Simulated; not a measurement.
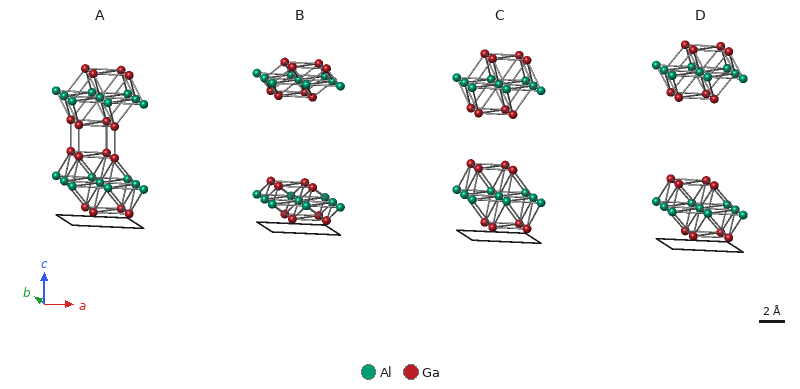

4 geometries from one relaxation of a crystal of AlGa2 (a generated structure, set up in P6_3/mmc) (coarse preliminary run), in shuffled order. The picture is a ball-and-stick view of the 2 × 2 repeat of the cell, outlined in the plane, without the vacuum, seen slightly off an axis.

Method: DFT PBE, scalar-relativistic, plane waves, PAW. Set-up: plane-wave cutoff 420 eV; k-point mesh 6 × 6 × 1; occupations gaussian; smearing width 0.1 eV; no spin polarisation; cell and atoms relaxed; force threshold 0.04 eV/Å; at most 70 steps.

Put them in the order of the run, from the start to the converged end.

Answer. B, D, C, A. They are steps 0, 3, 11, 21, at +2912 meV per atom, +241 meV per atom, +123 meV per atom relative to the last. The energy falls by 2912 meV per atom in 19 accepted moves (21 points after the start). Largest force component: 9.8 eV/Å at the start, 0.0016 eV/Å at the end. The line search rejected the trial step at point 17 of the run, counted from 0. At 1 point the geometry stayed and the basis and grid were re-selected for the new cell (energy shift of 0.3 meV per atom at most each time). The largest moves, 2.39 Å, are those of Ga atoms. Largest moves by element: Ga 2.39 Å, Al 1.47 Å. In the plane the drawn cell goes a 5.741 → 6.029 Å (+5.0 %), b 5.741 → 6.029 Å (+5.0 %). Near-neighbour distances that change, for instance: Ga–Ga 7.343 → 2.572 Å, Al–Ga 2.078 → 2.783 Å, Al–Al 2.870 → 3.014 Å, Ga–Ga 2.870 → 3.014 Å. New near contacts form, among them: Ga–Ga (7.34 → 2.57 Å).

Cost: the PBE cell relaxation behind this (6 atoms in its input) took 62 s on one thread of AMD EPYC 7R43 (Zen 3), with a peak memory of 0.42 GiB. Launch command: `dft run input.yaml --threads 1 --pin off --max-ram 2560MiB --backend cpu --events-out ev --progress --plain --runs-dir out`. The host was shared with other jobs. The program was a development build.
